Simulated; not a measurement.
## Al3GaN4 (alloy, x = 0.25, one random ordering in a cell of 16 atoms, cell built by hand): band edges, effective masses and transport

Wanted: the gap, valleys, effective masses and constant-relaxation-time transport of Al3GaN4 (alloy, x = 0.25, one random ordering in a cell of 16 atoms, cell built by hand).

Main program and level: unnamed code; DFT r2SCAN, scalar-relativistic, plane waves, PAW; PAW set soft_1.

The structure was built from a prototype and need not be the compound's stable phase.

## 1. Set-up

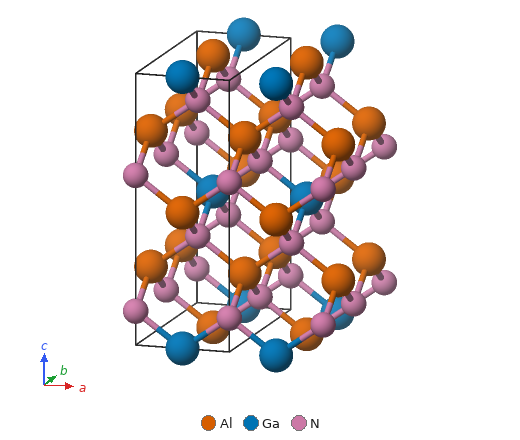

The cell as given, slightly off an axis (aluminium orange, gallium blue, nitrogen pink). 2×1×1 cells are drawn. This picture shows the conventional cell, with its axes. Some periodic images of atoms are drawn too.

As a file:

```xyz
8
Lattice="3.1183 0.0000 0.0000 0.0000 3.1183 4.4100 0.0000 -3.1183 4.4100" Properties=species:S:1:pos:R:3 pbc="T T T"
Al    0.0000    1.5592    2.2050
Al    1.5592    0.0000    4.4100
Ga    1.5592    0.0000    0.0000
Al    0.0000   -1.5592    2.2050
N     1.5592    1.5592    3.3075
N     0.0000    0.0000    5.5125
N     0.0000    0.0000    1.1025
N     1.5592   -1.5592    3.3075
```

## 2. A first look on a coarse mesh

A cheap first run: it tells metal from semiconductor and sets the mesh and the occupations of what follows.

input.yaml reads:

```yaml
crystal:
  lattice:
    - [3.118341, 0.0, 0.0]
    - [0.0, 3.118341, 4.41]
    - [0.0, -3.118341, 4.41]
  atoms:
    - { symbol: Al, position: [0.0, 0.5, 0.0] }
    - { symbol: Al, position: [0.5, 0.5, 0.5] }
    - { symbol: Ga, position: [0.5, 0.0, 0.0] }
    - { symbol: Al, position: [0.0, 0.0, 0.5] }
    - { symbol: "N", position: [0.5, 0.625, 0.125] }
    - { symbol: "N", position: [0.0, 0.625, 0.625] }
    - { symbol: "N", position: [0.0, 0.125, 0.125] }
    - { symbol: "N", position: [0.5, 0.125, 0.625] }
kpoints:
  mp_grid: { grid: [6, 4, 4] }
hamiltonian:
  xc: r2scan
  pseudopotentials: { kind: paw, paw: { folder: soft_1 } }
scf:
  occupations: { method: gaussian, width: 0.1 }
output:
  forces: true
  stress: true
  eigenvalues: true
basis:
  ecutwfc: 600.0
```

On the command line:

```console
$ dft run input.yaml --threads 4 --pin off --max-ram 10240MiB --backend cpu --events-out ev --progress --plain --runs-dir out
```

Numbers of over 12 decimals in the logs are rounded to 6 here.

What it wrote:

```text
Engine: dft, x86_64-unknown-linux-gnu
Pseudopotentials: kind: paw
Pseudopotential: Al, paw, valence charge 3, recommended cutoff 500 eV (meta_gga), soft_1/Al.paw
Pseudopotential: Ga, paw, valence charge 13, recommended cutoff 500 eV (meta_gga), soft_1/Ga.paw
Pseudopotential: N, paw, valence charge 5, recommended cutoff 500 eV (meta_gga), soft_1/N.paw
Functional definition: r2SCAN
  parameter k0 = 0.174
  parameter k1 = 0.065
  parameter a1 = 4.9479
  exchange = r2scan_x(k0 = k0, k1 = k1, a1 = a1)
  correlation = r2scan_c
Crystal: 8 atoms, lattice volume = 85.766 Å³
Basis set: ecut = 600 eV, 2885 PW (Γ), exchange–correlation on 100×180×180 points (64 copies of the dense FFT grid, shifted against one another)
Bands: 29, of which v1, the nominal top of the filled ones, is band 21 counted from 1 (20 counted from 0)
Symmetry: 4 space group operations
Space group: Amm2 (ITA 38), of the structure as read, at distance tolerance 4.4e-5 Å
k-points: 28 of 96 (time reversal used)
Non-local potential: Al, projectors of the file, l = 0: 2, l = 1: 2, l = 2: 1
Non-local potential: Ga, projectors of the file, l = 0: 2, l = 1: 2, l = 2: 3, l = 3: 1
Non-local potential: N, projectors of the file, l = 0: 2, l = 1: 2, l = 2: 1
PAW form: soft (Blöchl's): semilocal exchange-correlation on the pseudo side does not see the compensation charge
PAW frozen core: Al, regenerated for the run's functional (the file was generated under x = pbe(κ = 0.804, μ = 0.219515), c = pbe(β = 0.066725))
PAW frozen core: Ga, regenerated for the run's functional (the file was generated under x = pbe(κ = 0.804, μ = 0.219515), c = pbe(β = 0.066725))
PAW frozen core: N, regenerated for the run's functional (the file was generated under x = pbe(κ = 0.804, μ = 0.219515), c = pbe(β = 0.066725))
PAW one-centre angular grid: Al, 302 points (default); XC on 160 Gauss nodes
PAW one-centre angular grid: Ga, 590 points (default); XC on 160 Gauss nodes
PAW one-centre angular grid: N, 302 points (default); XC on 160 Gauss nodes
Initial density: superposition of atomic densities (chi_scale 0.1, normalization cell, long waves kept (reshape's long-wave potential 0.11 eV rms))
Initial wavefunctions: pseudopotential atomic-orbital guess
Functional: x = r2scan, c = r2scan; τ floored in thin density (d = 2e-4 eV/Å³)
SCF iter   1: F=—  HF=-6965.119538 eV  |F-HF|=—  |Δ(HF+E_count)|=         —  Δρ=1.31e-1  dr2=1.59e1  dr2_τ=1.78e0  ethr=3.10e-3  ⟨swp⟩=6.4  Hψ=3743  notcnv=0  defer=4
preconditioner: auto → Resta (q_TF=auto, 2.422 Å⁻¹)  ε∞=3.4  [insulator: Δε(μ)=4.706 eV  Ē_g=16.907 eV  σ=0.100 eV  W_gap=1.00  n_scr=22 (ndim 8)  ℏωp=26.0 eV  f_vac=0.000  D(μ)=0.00/eV (n_scr^D=0)  ε∞_Penn≈3.4]
SCF iter   2: F=—  HF=-6961.338679 eV  |F-HF|=—  |Δ(HF+E_count)|=    3.78e0  Δρ=4.98e-2  dr2=1.40e0  dr2_τ=3.11e-1  ethr=3.10e-3  ⟨swp⟩=3.0  Hψ=1880  notcnv=0  defer=96
SCF iter   3: F=—  HF=-6961.589327 eV  |F-HF|=—  |Δ(HF+E_count)|=   2.51e-1  Δρ=2.26e-2  dr2=3.10e-1  dr2_τ=1.69e-2  ethr=3.10e-3  ⟨swp⟩=3.0  Hψ=1148  notcnv=0  defer=68
automatic band count: iteration 3 solves 28 bands in place of 29: the levels show a gap, and the empty bands left out lie too high to hold charge; the band table lists the bands solved (type scf.n_extra_bands for more)
SCF iter   4: F=—  HF=-6961.601052 eV  |F-HF|=—  |Δ(HF+E_count)|=   1.17e-2  Δρ=3.79e-3  dr2=5.66e-3  dr2_τ=4.25e-4  ethr=7.37e-4  ⟨swp⟩=3.0  Hψ=1431  notcnv=0  defer=68
SCF iter   5: F=—  HF=-6961.603084 eV  |F-HF|=—  |Δ(HF+E_count)|=   2.03e-3  Δρ=1.06e-3  dr2=9.01e-4  dr2_τ=8.33e-5  ethr=1.35e-5  ⟨swp⟩=2.0  Hψ=1290  notcnv=0  defer=68
SCF iter   6: F=—  HF=-6961.602594 eV  |F-HF|=—  |Δ(HF+E_count)|=   4.89e-4  Δρ=3.82e-4  dr2=1.56e-4  dr2_τ=8.90e-6  ethr=2.14e-6  ⟨swp⟩=2.0  Hψ=1306  notcnv=0  defer=68
SCF iter   7: F=—  HF=-6961.602575 eV  |F-HF|=—  |Δ(HF+E_count)|=   1.98e-5  Δρ=8.28e-5  dr2=3.81e-6  dr2_τ=2.75e-7  ethr=3.71e-7  ⟨swp⟩=2.1  Hψ=1238  notcnv=0  defer=68
SCF iter   8: F=—  HF=-6961.602582 eV  |F-HF|=—  |Δ(HF+E_count)|=   7.30e-6  Δρ=4.15e-5  dr2=1.35e-6  dr2_τ=1.94e-7  ethr=9.08e-9  ⟨swp⟩=2.0  Hψ=1366  notcnv=0  defer=68
SCF iter   9: F=-6961.602581 eV  HF=-6961.602581 eV  |F-HF|=9.49e-9  |Δ(HF+E_count)|=   4.13e-7  Δρ=8.81e-6  dr2=7.57e-8  dr2_τ=3.72e-9  ethr=2.38e-10  ⟨swp⟩=9.7  Hψ=4019  notcnv=0
SCF 1 converged in 9 iterations: F = -6961.602581 eV  dr2 = 7.57e-8
  greatest PAW one-centre occupation: 0.994 electrons in one spin orbital (limit 2), on the Ga atom at site 2 (counted from 0), in its partial waves of l = 2
SCF converged after 9 iterations
Free energy (F): -6961.602581 eV
Harris-Foulkes:  -6961.602581 eV  (|F-HF|=9.49e-9)
Internal energy: -6961.602581 eV  (E = F + TS)
E sigma→0 (E₀):  -6961.602581 eV
Fermi energy:    9.380869 eV
--- Per-component energies (eV) ---
  E_band       = 5.066016
  E_kinetic    = 712.490662
  E_local      = -2633.976043  (includes V_loc(G=0)·N_el)
  E_nonlocal   = 77.615980
  E_hartree    = 1420.973900
  E_xc         = -404.402508
  E_vxc        = -493.266912  (∫ρ·V_xc dr)
  E_paw        = -3956.381217  (= ΣΔE_a)
  E_vpaw       = -526.243626  (= ΣTr[D̂ρ^β])
  E_aug_tail   = 0.000057  (compensation charges beyond the density's cutoff)
  E_vtau       = 26.510229  (kinetic-family band-sum trace: ∫τ·v_τ [+ j·A + Jᵃ·Aᵃ] dr)
  E_ewald      = -2176.971765
  E_core_change = -0.951649  (= ΣΔE_core)
  E_smearing   = -0.000000  (= −TS)
  E_closure    = 0.000000  (closes the sum)
  Σ components = -6961.602581   (vs F -6961.602581, Δ=0.00e0)
--- Forces (eV/Å), atoms counted from 1 ---
  atom   1  Al    -0.00000000     0.05521262     0.00007057
  atom   2  Al     0.00000000     0.00000000     0.03853583
  atom   3  Ga     0.00000000     0.00000000    -0.01901914
  atom   4  Al    -0.00000000    -0.05521262     0.00007057
  atom   5  N      0.00000000    -0.91974986    -0.66059650
  atom   6  N      0.00000000     0.00000000     0.00858030
  atom   7  N      0.00000000     0.00000000     1.29298444
  atom   8  N      0.00000000     0.91974986    -0.66059650
  max |Σ_I F_I| component: 2.96e-5 eV/Å
--- Stress (GPa, compression-positive) ---
       -0.814712       0.000000       0.000000
        0.000000      -0.922617       0.000000
        0.000000       0.000000      -0.971064
  P = ⅓ Tr σ = -0.9028 GPa (-9.028 kbar)
--- Band table (eV; the first three rows and the last of 28) ---
  k-point 0: bands = [... 17 lower, 6.7861, 7.4276, 7.4281, 7.4850, 11.3073, 11.4083, 14.3404, 15.1059, ... 3 higher]
  k-point 1: bands = [... 17 lower, 6.7949, 6.8007, 7.3449, 7.3873, 12.1096, 12.4161, 14.4912, 15.3567, ... 3 higher]
  k-point 2: bands = [... 17 lower, 6.8836, 6.8865, 7.2336, 7.2675, 13.4767, 13.7276, 13.9981, 14.0746, ... 3 higher]
  k-point 27: bands = [... 17 lower, 6.6868, 6.7065, 6.8193, 6.8527, 11.2768, 11.2977, 14.0930, 15.1054, ... 3 higher]
```

Run time: 23 s. Hardware: 4 threads of Intel Xeon at 2.50GHz (Skylake/Cascade Lake), shared host; peak memory 0.59 GiB.

The column dr2 measures how far the density is from self-consistency, as an energy; F and HF (Harris–Foulkes) agree once it is small.

A gap read on the k-mesh alone can miss the band edges.

This step gave:

```
free energy                         : -6961.6026 eV
pressure                            : -0.9028 GPa
energy per atom                     : -870.2003 eV
volume per atom                     : 10.72 Å³/atom
VBM k                               : 0, 0, 0
CBM k                               : -0.5, -0.5, -0.5
gap on the ground-state mesh        : 3.792 eV
direct gap on the ground-state mesh : 3.822 eV
```

Force by atom:

| atom | x (eV/Å) | y (eV/Å) | z (eV/Å) | size |
| --- | --- | --- | --- | --- |
| Al1 | 0.00 | 0.06 | 0.00 | 0.06 |
| Al2 | 0.00 | 0.00 | 0.04 | 0.04 |
| Ga3 | 0.00 | 0.00 | -0.02 | 0.02 |
| Al4 | 0.00 | -0.06 | 0.00 | 0.06 |
| N5 | 0.00 | -0.92 | -0.66 | 1.13 |
| N6 | 0.00 | 0.00 | 0.01 | 0.01 |
| N7 | 0.00 | 0.00 | 1.29 | 1.29 |
| N8 | 0.00 | 0.92 | -0.66 | 1.13 |

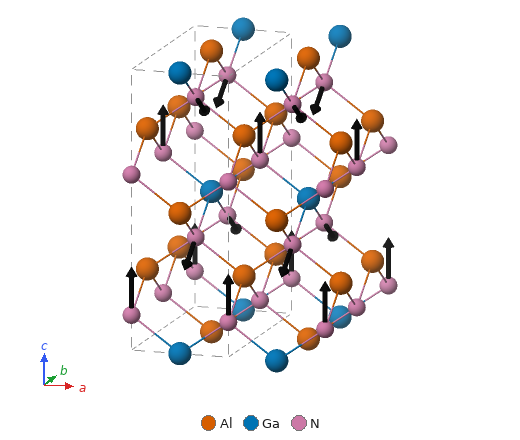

Force as arrows, the longest 1.29 eV/Å. 2×1×1 conventional cells are drawn. Some periodic images of atoms are drawn too.

The cell starts near rest (-0.9 GPa), and the mesh shows a gap of 3.79 eV.

## 3. Rough relaxation

The start is far from rest, so a rough relaxation on the coarse mesh comes first.

Edit input.yaml of step 2 so:

```diff
@@ -27 +27,6 @@
   ecutwfc: 600.0
+relax:
+  adjacent_minimum: "off"
+  f_tol: 0.05
+  max_steps: 80
+  cell: { stress_tol: 0.5 }
```

What it wrote:

```text
[...]
Crystal: 8 atoms, lattice volume = 85.766 Å³
Basis set: ecut = 600 eV, 2885 PW (Γ), exchange–correlation on 100×180×180 points (64 copies of the dense FFT grid, shifted against one another)
Bands: 29, of which v1, the nominal top of the filled ones, is band 21 counted from 1 (20 counted from 0)
Symmetry: 4 space group operations
[...]
k-points: 28 of 96 (time reversal used)
[...]
SCF iter   1: F=—  HF=-6965.119538 eV  |F-HF|=—  |Δ(HF+E_count)|=         —  Δρ=1.31e-1  dr2=1.59e1  dr2_τ=1.78e0  ethr=3.10e-3  ⟨swp⟩=6.4  Hψ=3743  notcnv=0  defer=4
[...]
SCF iter   9: F=-6961.602581 eV  HF=-6961.602581 eV  |F-HF|=9.47e-9  |Δ(HF+E_count)|=   4.14e-7  Δρ=8.81e-6  dr2=7.57e-8  dr2_τ=3.72e-9  ethr=2.38e-10  ⟨swp⟩=10.7  Hψ=4285  notcnv=0
SCF 1 converged in 9 iterations: F = -6961.602581 eV  dr2 = 7.57e-8
[...]
relax step   1: F+E_penalty+E_count = -6961.60258146 eV  Δ(F+E_penalty+E_count) = +0.000e0 eV  max|allowed force component| = 1.293e0 eV/Å  Δτ_max = 0.0000 Å  P = -0.903 GPa  Ω = 85.766 Å³  (9 SCF iters, dr2 threshold 1.00e-7 eV, accepted)
Crystal: 8 atoms, lattice volume = 85.559 Å³
[...]
iter 1 solved again at ethr=2.36e-5 eV; its pass at ethr=3.10e-3 eV (dr2=9.91e-3 eV) is discarded
[...]
SCF iter   6: F=-6961.667305 eV  HF=-6961.667305 eV  |F-HF|=6.66e-8  |Δ(HF+E_count)|=   2.73e-7  Δρ=1.62e-5  dr2=2.16e-7  dr2_τ=2.46e-8  ethr=1.90e-9  ⟨swp⟩=6.8  Hψ=3704  notcnv=0
SCF 2 converged in 6 iterations: F = -6961.667305 eV  dr2 = 2.16e-7
relax step   2: F+E_penalty+E_count = -6961.66730541 eV  Δ(F+E_penalty+E_count) = -6.472e-2 eV  max|allowed force component| = 5.312e-1 eV/Å  Δτ_max = 0.0279 Å  P = -0.640 GPa  Ω = 85.559 Å³  energy of the carried Pulay correction = +5.177e-5 eV  (6 SCF iters, dr2 threshold 8.00e-7 eV, accepted)
Crystal: 8 atoms, lattice volume = 85.233 Å³
[...]
SCF iter   6: F=-6961.681142 eV  HF=-6961.681142 eV  |F-HF|=4.84e-9  |Δ(HF+E_count)|=   1.01e-7  Δρ=8.31e-6  dr2=5.65e-8  dr2_τ=6.83e-9  ethr=1.90e-9  ⟨swp⟩=5.0  Hψ=3291  notcnv=0
SCF 3 converged in 6 iterations: F = -6961.681142 eV  dr2 = 5.65e-8
relax step   3: F+E_penalty+E_count = -6961.68114187 eV  Δ(F+E_penalty+E_count) = -1.384e-2 eV  max|allowed force component| = 3.720e-2 eV/Å  Δτ_max = 0.0198 Å  P = +0.092 GPa  Ω = 85.233 Å³  energy of the carried Pulay correction = +1.332e-4 eV  (6 SCF iters, dr2 threshold 8.00e-7 eV, accepted)
[...]
SCF iter   3: F=-6961.681008 eV  HF=-6961.681008 eV  |F-HF|=2.72e-10  |Δ(HF+E_count)|=   1.86e-8  Δρ=2.02e-6  dr2=3.12e-9  dr2_τ=3.57e-10  ethr=1.90e-11  ⟨swp⟩=6.6  Hψ=3209  notcnv=0
SCF 4 converged in 3 iterations: F = -6961.681008 eV  dr2 = 3.12e-9
relax step   4: F+E_penalty+E_count = -6961.68100755 eV  Δ(F+E_penalty+E_count) = +1.343e-4 eV  max|allowed force component| = 3.723e-2 eV/Å  Δτ_max = 0.0000 Å  P = +0.092 GPa  Ω = 85.233 Å³  stress off target by 1.90e-1 GPa  SCF on the basis re-selected at this cell (its energy is not comparable with the rows above)  (3 SCF iters)
basis re-selected at this cell: Δ(F+E_penalty+E_count) = +1.343e-4 eV, ΔP = -0.000 GPa vs the last step (what re-selecting the basis moved, of the pressure what is left beyond the Pulay correction that the steps carried, after the strain that the cell walked since its last selection, with what the two solves' SCF thresholds leave and, on support functions, any second-order correction that the steps lacked; it is no m [...]
SCF converged after 3 iterations
Free energy (F): -6961.681008 eV
[...]
Internal energy: -6961.681008 eV  (E = F + TS)
E sigma→0 (E₀):  -6961.681008 eV
Fermi energy:    9.452106 eV
[...]
--- Forces (eV/Å), atoms counted from 1 ---
  atom   1  Al     0.00000000     0.03722910    -0.00146988
  atom   2  Al     0.00000000     0.00000000     0.02335492
  atom   3  Ga    -0.00000000     0.00000000    -0.00597776
  atom   4  Al     0.00000000    -0.03722910    -0.00146988
  atom   5  N     -0.00000000    -0.00950539    -0.00301185
  atom   6  N     -0.00000000     0.00000000    -0.00340555
  atom   7  N     -0.00000000     0.00000000    -0.00496066
  atom   8  N     -0.00000000     0.00950539    -0.00301185
  max |Σ_I F_I| component: 4.75e-5 eV/Å
--- Stress (GPa, compression-positive) ---
        0.190004       0.000000       0.000000
        0.000000       0.041460       0.000000
        0.000000       0.000000       0.043307
  P = ⅓ Tr σ = 0.0916 GPa (0.916 kbar)
--- Band table (eV; the first three rows and the last of 28) ---
  k-point 0: bands = [... 17 lower, 6.8230, 7.4348, 7.4689, 7.5613, 11.4054, 11.4955, 14.3955, 15.1927, ... 4 higher]
  k-point 1: bands = [... 17 lower, 6.8283, 6.8356, 7.3761, 7.4609, 12.2092, 12.4849, 14.5502, 15.4678, ... 4 higher]
  k-point 2: bands = [... 17 lower, 6.9095, 6.9120, 7.2751, 7.3429, 13.5287, 13.8419, 14.0426, 14.2003, ... 4 higher]
  k-point 27: bands = [... 17 lower, 6.6955, 6.7351, 6.9107, 6.9119, 11.3429, 11.3667, 13.9916, 15.1827, ... 4 higher]
--- Relaxed structure (3 steps of the walk, 3 accepted, 1 SCFs on fresh bases) ---
  F+E_penalty+E_count = -6961.68100755 eV   max|allowed force component| = 3.723e-2 eV/Å   (the final SCF, on the basis selected at the relaxed cell)
  cell:  # Å, volume = 85.2333 Å³
    - [3.111953, 0.0, 0.0]
    - [0.0, 3.113178, 4.398883]
    - [0.0, -3.113178, 4.398883]
  atoms:
    - { symbol: Al, position: [0, 0.500273, -0.000219513] }
    - { symbol: Al, position: [0.5, 0.500076, 0.500076] }
    - { symbol: Ga, position: [0.5, -0.000184409, -0.000184409] }
    - { symbol: Al, position: [0, -0.000219513, 0.500273] }
    - { symbol: N, position: [0.5, 0.616961, 0.127513] }
    - { symbol: N, position: [0, 0.625175, 0.625175] }
    - { symbol: N, position: [0, 0.130407, 0.130407] }
    - { symbol: N, position: [0.5, 0.127513, 0.616961] }
```

Elapsed: 88 s, on 4 threads; peak memory 0.63 GiB.

Relaxation path:

| step | energy less that of the first step (eV) | largest force component (eV/Å) | pressure (GPa) | volume (Å³) |
| --- | --- | --- | --- | --- |
| 1 | 0.0000 | 1.2930 | -0.90 | 85.77 |
| 2 | -0.0647 | 0.5312 | -0.64 | 85.56 |
| 3 | -0.0786 | 0.0372 | 0.09 | 85.23 |
| 4* | -0.0784 | 0.0372 | 0.09 | 85.23 |

Relaxation steps marked * repeat the geometry before them on a plane-wave basis chosen anew for their cell, so energy and pressure can jump there.

The run keeps the 4 symmetry operations that it works with, so distortions that break them were not tested.

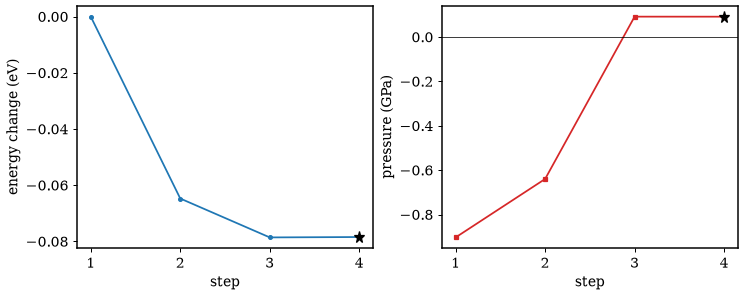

Energy and pressure along the relaxation. Stars mark steps on a basis chosen anew.

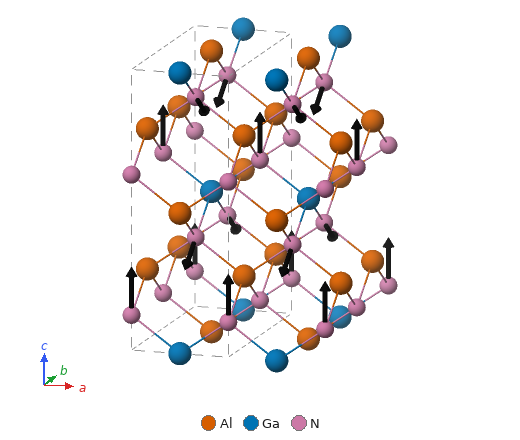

Displacements in the relaxation, exaggerated, measured against the changing cell; the longest in the cell stands for 0.05 Å. 2×1×1 conventional cells are drawn. Some periodic images of atoms are drawn too.

| conventional cell, symmetrised | before | after | change |
| --- | --- | --- | --- |
| a (Å) | 3.118 | 3.112 | -0.2 % |
| b (Å) | 6.237 | 6.226 | -0.2 % |
| c (Å) | 8.820 | 8.798 | -0.3 % |
| volume (Å³/atom) | 10.72 | 10.65 | -0.6 % |

The atoms that moved most (Å, as changes of fractional coordinates times the final cell):

| atom | dx | dy | dz | length |
| --- | --- | --- | --- | --- |
| N7 | 0.000 | 0.000 | 0.048 | 0.048 |
| N5 | 0.000 | -0.033 | -0.024 | 0.041 |
| N8 | 0.000 | 0.033 | -0.024 | 0.041 |

The relaxed structure:

```xyz
8
Lattice="3.1120 0.0000 0.0000 0.0000 3.1132 4.3989 0.0000 -3.1132 4.3989" Properties=species:S:1:pos:R:3 pbc="T T T"
Al    0.0000    1.5581    2.1997
Al    1.5560    0.0000    4.3995
Ga    1.5560    0.0000   -0.0016
Al    0.0000   -1.5581    2.1997
N     1.5560    1.5237    3.2749
N     0.0000    0.0000    5.5001
N     0.0000    0.0000    1.1473
N     1.5560   -1.5237    3.2749
```

This step gave:

* free energy: -6961.6810 eV
* pressure: 0.09159 GPa
* energy per atom: -870.2101 eV
* volume per atom: 10.65 Å³/atom
* gap on the ground-state mesh: 3.782 eV
* direct gap on the ground-state mesh: 3.844 eV

The relaxation ends with a largest force component of 0.037 eV/Å and a pressure of 0.09 GPa.

## 4. Relaxation

Band edges move by tens of meV for each per cent of volume, so cell and ions are relaxed before anything is read from the bands.

input.yaml reads:

```yaml
crystal:
  lattice:
    - [3.1119529551, 0.0, 0.0]
    - [0.0, 3.1131780573, 4.3988830645]
    - [0.0, -3.1131780573, 4.3988830645]
  atoms:
    - { symbol: Al, position: [0.0, 0.5002725908, -0.0002195132] }
    - { symbol: Al, position: [0.5, 0.500075621, 0.500075621] }
    - { symbol: Ga, position: [0.5, -0.0001844091, -0.0001844091] }
    - { symbol: Al, position: [0.0, -0.0002195132, 0.5002725908] }
    - { symbol: "N", position: [0.5, 0.6169612175, 0.1275125446] }
    - { symbol: "N", position: [0.0, 0.62517472, 0.62517472] }
    - { symbol: "N", position: [0.0, 0.1304072284, 0.1304072284] }
    - { symbol: "N", position: [0.5, 0.1275125446, 0.6169612175] }
kpoints:
  mp_grid: { grid: [6, 4, 4] }
hamiltonian:
  xc: r2scan
  pseudopotentials: { kind: paw, paw: { folder: soft_1 } }
scf:
  occupations: { method: gaussian, width: 0.02 }
output:
  forces: true
  stress: true
  eigenvalues: true
basis:
  ecutwfc: 600.0
relax:
  adjacent_minimum: "off"
  f_tol: 0.005
  max_steps: 80
  cell: { stress_tol: 0.05 }
```

What it wrote:

```text
[...]
Crystal: 8 atoms, lattice volume = 85.233 Å³
Basis set: ecut = 600 eV, 2885 PW (Γ), exchange–correlation on 100×180×180 points (64 copies of the dense FFT grid, shifted against one another)
Bands: 29, of which v1, the nominal top of the filled ones, is band 21 counted from 1 (20 counted from 0)
Symmetry: 4 space group operations
[...]
atoms:
    - { symbol: Al, position: [0, 0.500484, -0.00040811] }
    - { symbol: Al, position: [0.5, 0.500147, 0.500147] }
    - { symbol: Ga, position: [0.5, -0.000162978, -0.000162978] }
    - { symbol: Al, position: [0, -0.00040811, 0.500484] }
    - { symbol: N, position: [0.5, 0.616901, 0.127510] }
    - { symbol: N, position: [0, 0.625108, 0.625108] }
    - { symbol: N, position: [0, 0.130422, 0.130422] }
    - { symbol: N, position: [0.5, 0.127510, 0.616901] }
[key lines of the parts left out:]
SCF converged after 4 iterations
Free energy (F): -6961.681090 eV
Fermi energy:    9.448902 eV
P = ⅓ Tr σ = 0.0045 GPa (0.045 kbar)
```

It took 86 s on 4 threads; peak memory 0.64 GiB; 2.6 min of CPU time.

Little changed from the start: no atom moved by 0.005 Å and no cell edge by 0.1 %.

Numbers from this step:

```
free energy                         : -6961.6811 eV
pressure                            : 0.004472 GPa
volume per atom                     : 10.66 Å³/atom
direct gap on the ground-state mesh : 3.842 eV
```

(Part 1 of 3 ends here.)

[Launcher and loader lines and one remark on files are left out of these logs.]

[Logs are printed without paths, hosts, clocks, repeated set-up lines and the standing remarks that a program may print on its own settings, such as how far it seeks lower states.]

[Hosts, paths, dates, database ids (printed as entryN), source tags and the programs' standing remarks are cut or masked in the printed files.]
